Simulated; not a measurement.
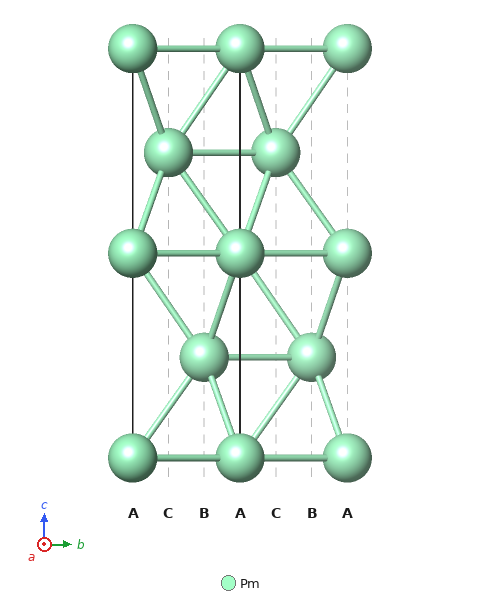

The picture looks along a close-packed row of the hexagonal mesh; c points upwards. The dashed lines mark the three columns A (0, 0), B (1/3, 2/3) and C (2/3, 1/3). The sequence starts with the first layer at or above the cell's origin.

System Pm (space group P6_3mc, No. 186); source of the atomic positions: the end point of a relaxation at fixed volume with DFT PBE, scalar-relativistic, plane waves, PAW.

List the layers of one repeat.

Pm(A) – Pm(B) – Pm(A) – Pm(C) (four layers in 12.26 Å).

Taking all atoms as equal spheres, what packing is it?

As equal spheres, ABAC: a mixed close packing, (ch) in Jagodzinski's notation.

What short polytype symbol fits?

Polytype symbol 4H, Ramsdell's symbol (number of layers in the repeat and lattice).

Run time: the PBE fixed-volume relaxation behind this (4 atoms in its input) took 72 s of wall time on 8 threads (processor not recorded). The program was a development build.
